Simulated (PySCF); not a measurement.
# C4H7NO: a tour of settings

Aim: see how C4H7NO (`O=CNC1CC1`) answers to the choice of functional, basis, grid and SCF options, and what happens with inputs that are wrong on purpose.

Programs: PySCF 2.14.0, with density-fitted response routines of our own. Each step states its level of theory. These are calculated values for one molecule, in the gas phase or a continuum, unless marked as measured. Atoms are numbered from 0 throughout.

### 1 Starting geometry

13 atoms, charge 0, multiplicity 1; geometry from: GFN2-xTB.

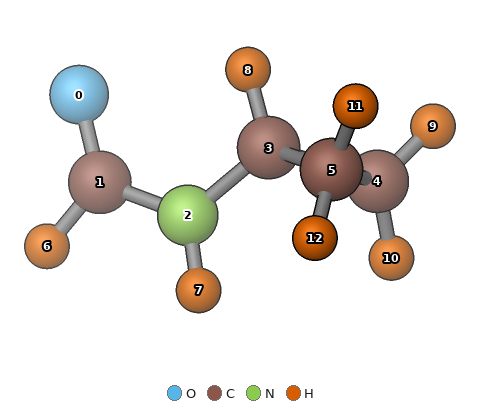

The starting geometry (oxygen blue, carbon brown, nitrogen green, hydrogen orange), atoms numbered.

### 2 Nuclear shieldings: PBE0/pcSseg-1

Job settings and geometry (Å):

```
{"job": {"kind": "nmr", "xc": "PBE0", "basis": "pcSseg-1"}, "charge": 0, "multiplicity": 1}
O      2.395021    -0.747275     1.262190
C      2.203462    -0.338450     0.144856
N      1.006261    -0.005003    -0.372767
C     -0.207568    -0.102321     0.373186
C     -1.475140    -0.497524    -0.320103
C     -1.289872     0.912299     0.166015
H      3.019545    -0.193315    -0.588430
H      0.938429     0.330109    -1.320859
H     -0.007324    -0.472286     1.369606
H     -2.167028    -1.139483     0.201435
H     -1.438104    -0.673400    -1.384718
H     -1.853658     1.243169     1.023607
H     -1.128414     1.683968    -0.571745
```

With the program's defaults for keys left out, this is: GIAO PBE0/pcSseg-1 NMR shielding, non-relativistic, gas phase.

Run with:

```
OMP_NUM_THREADS=1 python probes_run.py task.json out
```

The driver reads the jobs from task.json and runs them one after another.

What it wrote:

```text
coarse grid: 10832 points
cycle   1  E = -286.0421722807  dE =  1.101e+00  |g| = 8.288e-01  |ddm| = 3.146e+00
cycle   2  E = -285.4946453177  dE =  5.475e-01  |g| = 1.836e+00  |ddm| = 2.388e+00
cycle   3  E = -286.1770905093  dE = -6.824e-01  |g| = 1.685e-01  |ddm| = 1.880e+00
cycle   4  E = -286.1819660830  dE = -4.876e-03  |g| = 9.103e-02  |ddm| = 1.852e-01
cycle   5  E = -286.1836904525  dE = -1.724e-03  |g| = 1.765e-02  |ddm| = 6.882e-02
cycle   6  E = -286.1837516136  dE = -6.116e-05  |g| = 6.076e-03  |ddm| = 1.462e-02
cycle   7  E = -286.1837591888  dE = -7.575e-06  |g| = 1.396e-03  |ddm| = 4.621e-03
final grid: 104640 points
cycle   8  E = -286.2277893900  dE = -1.682e-05  |g| = 1.279e-02  |ddm| = 2.993e-02
cycle   9  E = -286.2277057817  dE =  8.361e-05  |g| = 2.446e-02  |ddm| = 2.584e-02
cycle  10  E = -286.2278215823  dE = -1.158e-04  |g| = 2.473e-03  |ddm| = 1.803e-02
cycle  11  E = -286.2278229240  dE = -1.342e-06  |g| = 1.963e-04  |ddm| = 1.891e-03
cycle  12  E = -286.2278229316  dE = -7.636e-09  |g| = 1.039e-04  |ddm| = 3.081e-04
cycle  13  E = -286.2278229340  dE = -2.409e-09  |g| = 1.638e-05  |ddm| = 9.063e-05
cycle  14  E = -286.2278229341  dE = -5.707e-11  |g| = 3.013e-06  |ddm| = 1.720e-05
converged SCF energy = -286.2278229341

GIAO shielding tensors (ppm)
atom      isotropic    diamagn.    paramagn.     s11        s22        s33       span
  0 O      -77.603     401.010    -478.612   -386.319   -186.337    339.847    726.166
  1 C       26.862     243.271    -216.409    -68.284     54.390     94.480    162.764
  2 N      118.983     328.017    -209.034     25.289    127.429    204.231    178.943
  3 C      163.528     245.565     -82.037    118.376    161.727    210.480     92.104
  4 C      179.396     252.286     -72.890    149.688    174.577    213.923     64.235
  5 C      179.378     252.276     -72.899    149.669    174.563    213.901     64.231
  6 H       23.501      25.791      -2.291     19.589     23.107     27.806      8.217
  7 H       28.066      34.893      -6.827     23.175     29.003     32.021      8.847
  8 H       27.773      31.771      -3.998     20.792     27.534     34.993     14.200
  9 H       30.931      30.624       0.307     25.098     26.817     40.878     15.779
 10 H       31.477      31.578      -0.101     26.161     28.804     39.466     13.306
 11 H       30.933      30.625       0.308     25.100     26.818     40.880     15.780
 12 H       31.474      31.573      -0.099     26.160     28.800     39.463     13.303
```

Wall time 14 s (1 thread of Arm Neoverse V1, shared host); peak memory 0.64 GiB.

The references, computed at this level on geometries of the same kind, shield at (ppm): 1H TMS 31.72, 13C TMS 186.9, 15N NH3 267.7, 17O H2O 336.1. Their shielding less the atom's gives the shift. The references are single molecules in the gas phase, so shifts against H2O, NH3, PH3, H3PO4 or CFCl3 are not on the usual liquid scales and can be off by tens of ppm. Atoms listed in one row are averaged.

```tsv
atoms	environment	σ (ppm)	δ (ppm)	δ scaled to CDCl3
C1	amide carbonyl carbon	26.9	160.1	154.3
C3	three-membered-ring carbon	163.5	23.4	20.9
C4, C5	three-membered-ring carbon	179.4	7.5	5.4
H6	hydrogen on an amide carbonyl carbon	23.50	8.22	7.85
H8	hydrogen on a three-membered-ring carbon	27.77	3.94	3.82
H7	hydrogen on an amide-type nitrogen	28.07	3.65	–
H9, H11	hydrogen on a three-membered-ring carbon	30.93	0.79	0.85
H10, H12	hydrogen on a three-membered-ring carbon	31.48	0.24	0.33
O0	amide-type carbonyl oxygen	-77.6	413.7	–
N2	amide-type nitrogen	119.0	148.7	–
```

The scaled column applies a straight-line fit of computed shieldings to shifts measured in CDCl3 (root-mean-square error 0.16 ppm for H, 1.9 ppm for C).

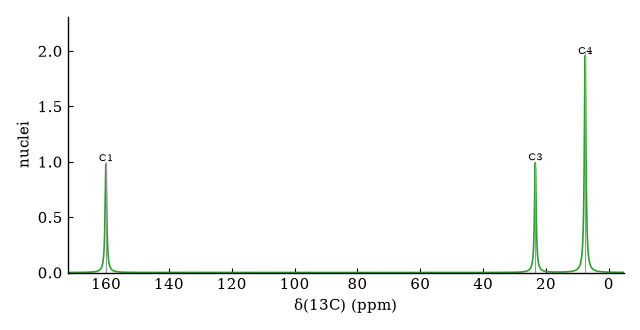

13C lines at the computed shifts, without couplings. Lines are broadened to a width of 0.61 ppm (Lorentzian).

Charges from the same density, by scheme (e):

```tsv
atoms	Mulliken	IAO	Hirshfeld	ESP fit
O0	-0.44	-0.49	-0.29	-0.53
C1	0.41	0.30	0.13	0.54
N2	-0.45	-0.33	-0.10	-0.70
C3	-0.05	-0.03	0.01	0.25
C4, C5	-0.20	-0.31	-0.09	-0.32
```

IAO charges:

O0 -0.49; C1 0.30; N2 -0.33; C3 -0.03; C4 -0.31; C5 -0.31; H6 0.10; H7 0.27; H8 0.18; H9 0.16; H10 0.15; H11 0.16; H12 0.15

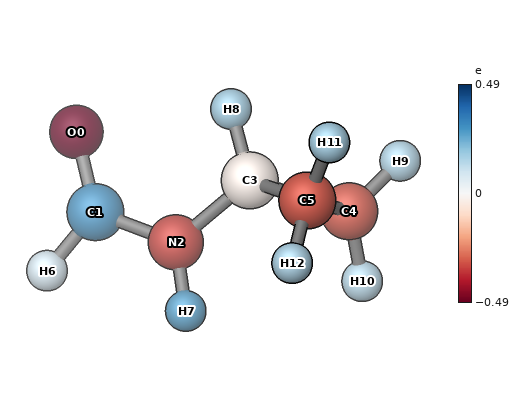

IAO charges, as colours on the atoms.

Mayer bond orders: O0–C1 1.90, C1–N2 1.19, N2–C3 0.91, C3–C4 0.95, C4–C5 0.96, C5–C3 0.95.

Ring of atoms C3, C4, C5: NICS(0) -40.9, NICS(1) -8.1, NICS(1)zz -21.1 ppm (means of both faces). The ring holds saturated atoms, so no π current runs round it: these values come from its σ bonds, any local π bonds and neighbouring rings, and say nothing of aromaticity.

In rings of three or four atoms NICS is ruled by the nearby σ bonds, so it says little on aromaticity.

### 3 Excited states and response: PBE0/def2-SVPD

Settings changed since step 2:

```diff
@@ -1,2 +1,2 @@
-{"job": {"kind": "nmr", "xc": "PBE0", "basis": "pcSseg-1"}, "charge": 0, "multiplicity": 1}
+{"job": {"kind": "uv", "xc": "PBE0", "basis": "def2-SVPD", "nstates": 6, "ntriplets": 2}, "charge": 0, "multiplicity": 1}
 O      2.395021    -0.747275     1.262190
```

Method: TDDFT PBE0/def2-SVPD, vertical, gas phase, core orbitals frozen in the response.

What it wrote:

```text
coarse grid: 10832 points
cycle   1  E = -285.8929266036  dE =  1.042e+00  |g| = 7.927e-01  |ddm| = 5.246e+00
cycle   2  E = -285.3301622551  dE =  5.628e-01  |g| = 1.825e+00  |ddm| = 4.465e+00
cycle   3  E = -286.0238830703  dE = -6.937e-01  |g| = 1.507e-01  |ddm| = 3.793e+00
cycle   4  E = -286.0276090400  dE = -3.726e-03  |g| = 8.991e-02  |ddm| = 2.889e-01
cycle   5  E = -286.0293915482  dE = -1.783e-03  |g| = 1.590e-02  |ddm| = 1.089e-01
cycle   6  E = -286.0294425589  dE = -5.101e-05  |g| = 5.684e-03  |ddm| = 2.968e-02
cycle   7  E = -286.0294494724  dE = -6.913e-06  |g| = 1.250e-03  |ddm| = 8.528e-03
final grid: 104640 points
cycle   8  E = -286.0725124486  dE = -1.886e-05  |g| = 1.185e-02  |ddm| = 1.223e-01
cycle   9  E = -286.0724360670  dE =  7.638e-05  |g| = 2.278e-02  |ddm| = 3.370e-02
cycle  10  E = -286.0725413783  dE = -1.053e-04  |g| = 2.317e-03  |ddm| = 2.267e-02
cycle  11  E = -286.0725426140  dE = -1.236e-06  |g| = 1.809e-04  |ddm| = 2.875e-03
cycle  12  E = -286.0725426208  dE = -6.846e-09  |g| = 9.781e-05  |ddm| = 6.139e-04
cycle  13  E = -286.0725426231  dE = -2.284e-09  |g| = 1.635e-05  |ddm| = 1.680e-04
cycle  14  E = -286.0725426232  dE = -5.616e-11  |g| = 4.935e-06  |ddm| = 3.800e-05
converged SCF energy = -286.0725426232

Static polarisability (au): isotropic 59.085, principal 48.265 54.742 74.247

Singlet excitations
state   eV       nm        f      main configurations
  1   5.8280    212.7   0.00131   H-1->L+1 0.98
  2   6.2883    197.2   0.00631   H->L 0.97
  3   6.7842    182.8   0.14549   H-1->L 0.48, H->L+1 0.47
  4   7.0875    174.9   0.00328   H->L+2 0.96
  5   7.1341    173.8   0.22426   H-1->L 0.46, H->L+1 0.45
  6   7.4801    165.8   0.00683   H->L+4 0.97

Triplet excitations (Tamm-Dancoff, eV): 5.1831 5.2838
```

It took 21 s on 1 thread of Arm Neoverse V1, shared host; peak memory 0.73 GiB.

Frontier orbitals and where they lie:

```tsv
orbital	eV	atoms
HOMO−3	-9.80	O0 28 %, C3 22 %, C1 11 %
HOMO−2	-9.07	C4 34 %, C5 34 %, C3 14 %
HOMO−1	-7.54	O0 68 %, C1 14 %, H6 8 %
HOMO	-7.14	N2 34 %, O0 20 %, C3 13 %
LUMO	0.45	H7 28 %, C1 13 %, N2 10 %
LUMO+1	0.61	C1 39 %, O0 27 %, N2 16 %
LUMO+2	1.08	H9 14 %, H11 14 %, C4 14 %
```

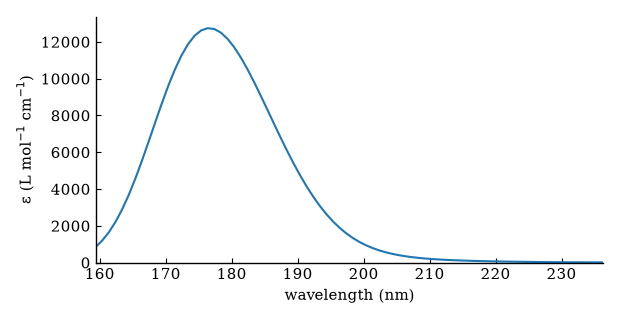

Absorption spectrum: each of the 6 states is a Gaussian band of 0.4 eV half-width at 1/e. Beyond the last state computed it falls off for lack of states.

Ground-state properties from the same run:

```tsv
property	computed
dipole moment (D)	4.10
polarisability (Å³)	8.76
HOMO–LUMO gap (eV)	7.58
−ε(HOMO) (eV)	7.14
```

### 4 NMR shieldings: PBE0/cc-pCVDZ

Settings changed since step 3:

```diff
@@ -1,2 +1,2 @@
-{"job": {"kind": "uv", "xc": "PBE0", "basis": "def2-SVPD", "nstates": 6, "ntriplets": 2}, "charge": 0, "multiplicity": 1}
+{"job": {"kind": "nmr", "xc": "PBE0", "basis": "cc-pCVDZ", "pop": false, "grid": 0, "scf": {"max_cycle": 66}}, "charge": 0, "multiplicity": 1}
 O      2.395021    -0.747275     1.262190
```

With the program's defaults for keys left out, this is: PBE0/cc-pCVDZ.

What it wrote:

```text
KeyError: 'Element h (Z=1) not found in basis cc-pCVDZ version 0'
```

Wall time 0.02 s (1 thread of Arm Neoverse V1, shared host).

**What went wrong.** The basis cc-pCVDZ has no functions for an element of the molecule, so the input was refused before any integral. The remedy is to choose a basis that covers all elements.

### 5 Ultraviolet spectrum: BP86/def2-SVPD in chloroform

Settings changed since step 4:

```diff
@@ -1,2 +1,2 @@
-{"job": {"kind": "nmr", "xc": "PBE0", "basis": "cc-pCVDZ", "pop": false, "grid": 0, "scf": {"max_cycle": 66}}, "charge": 0, "multiplicity": 1}
+{"job": {"kind": "uv", "xc": "BP86", "basis": "def2-SVPD", "solvent": "chloroform", "nstates": 1, "ntriplets": 0, "tda": false, "scf": {"level_shift": 0.2}, "grid": 4}, "charge": 0, "multiplicity": 1}
 O      2.395021    -0.747275     1.262190
```

With the program's defaults for keys left out, this is: TDDFT BP86/def2-SVPD, vertical, IEF-PCM chloroform (non-equilibrium linear response), core orbitals frozen in the response.

What it wrote:

```text
final grid: 280528 points
cycle   1  E = -286.2527402395  dE =  8.485e-01  |g| = 8.577e-01  |ddm| = 5.381e+00
cycle   2  E = -285.9685736560  dE =  2.842e-01  |g| = 1.535e+00  |ddm| = 2.467e+00
cycle   3  E = -286.3739913109  dE = -4.054e-01  |g| = 3.971e-01  |ddm| = 1.064e+00
cycle   4  E = -286.4063112186  dE = -3.232e-02  |g| = 9.841e-02  |ddm| = 3.901e-01
cycle   5  E = -286.4088271728  dE = -2.516e-03  |g| = 1.757e-02  |ddm| = 1.197e-01
cycle   6  E = -286.4089061035  dE = -7.893e-05  |g| = 1.202e-02  |ddm| = 4.892e-02
cycle   7  E = -286.4089323325  dE = -2.623e-05  |g| = 4.942e-03  |ddm| = 1.919e-02
cycle   8  E = -286.4089367902  dE = -4.458e-06  |g| = 1.394e-03  |ddm| = 7.175e-03
cycle   9  E = -286.4089372463  dE = -4.560e-07  |g| = 2.663e-04  |ddm| = 2.665e-03
cycle  10  E = -286.4089372494  dE = -3.166e-09  |g| = 6.221e-05  |ddm| = 1.010e-03
cycle  11  E = -286.4089372720  dE = -2.259e-08  |g| = 2.595e-05  |ddm| = 4.499e-04
cycle  12  E = -286.4089372519  dE =  2.016e-08  |g| = 1.031e-05  |ddm| = 1.998e-04
cycle  13  E = -286.4089372724  dE = -2.057e-08  |g| = 6.390e-06  |ddm| = 9.133e-05
cycle  14  E = -286.4089372724  dE = -1.512e-11  |g| = 2.201e-06  |ddm| = 3.731e-05
level shift removed, Fock matrix diagonalised once more
converged SCF energy = -286.4089372724

Static polarisability (au): isotropic 76.219, principal 61.565 70.599 96.491

Singlet excitations
state   eV       nm        f      main configurations
  1   5.7311    216.3   0.00132   H-1->L 1.00
```

Run time: 38 s. Hardware: 1 thread of Arm Neoverse V1, shared host; peak memory 0.66 GiB.

Key values: HOMO -5.91 eV, LUMO -0.59 eV; lowest singlet 5.73 eV.

(Continued in part 2 of 2.)
